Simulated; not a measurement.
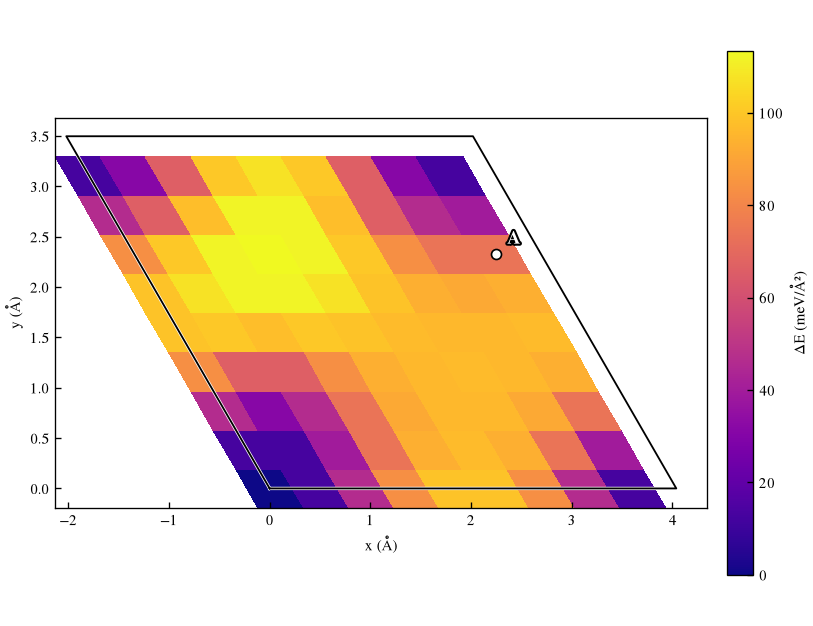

A bilayer of two AlAs sheets of the honeycomb type, the upper one turned by 180 degrees about the normal (4 atoms in the cell). The upper layer of a bilayer is slid over the lower one; relaxed at each slide: the heights of all atoms; the origin of the map has As4 above Al1. Places are given modulo a cell vector. The map is drawn in real space over the plane of the slide. The scan uses a 9 × 9 grid; 19 points were computed and 62 follow by symmetry. All energies are given in meV/Å² relative to the lowest grid point. The relaxed layer distance jumps between some neighbouring points. Theory: DFT PBE+D3(BJ), scalar-relativistic, plane waves, PAW. Settings: cutoff 420 eV, k-mesh 9×9×1, gaussian smearing 0.05 eV, no spin polarisation.

Drawn: one coloured cell a grid point, the outline of one cell of the plane, the point A.

### Which way does the force act at A, and how strong is it?

A, at (8/9, 6/9) of the cell vectors, is not a stationary point. The computed force is 1 eV/Å in the plane, pointing up in the picture (components −0.1 and 1.0 eV/Å, for the cell of 14.12 Å², or 73 meV/Å² for each Å).

PAW datasets: the set soft_1.

The run behind this (4 atoms in its input) took 20 min of wall time on one thread of Intel Xeon Platinum 8488C (Sapphire Rapids). Launch command: `dft run input.yaml --threads 1 --pin off --max-ram 3072MiB --backend cpu --events-out ev --progress --plain --runs-dir out`. The host was shared, so the time is rough. The program was a development build.
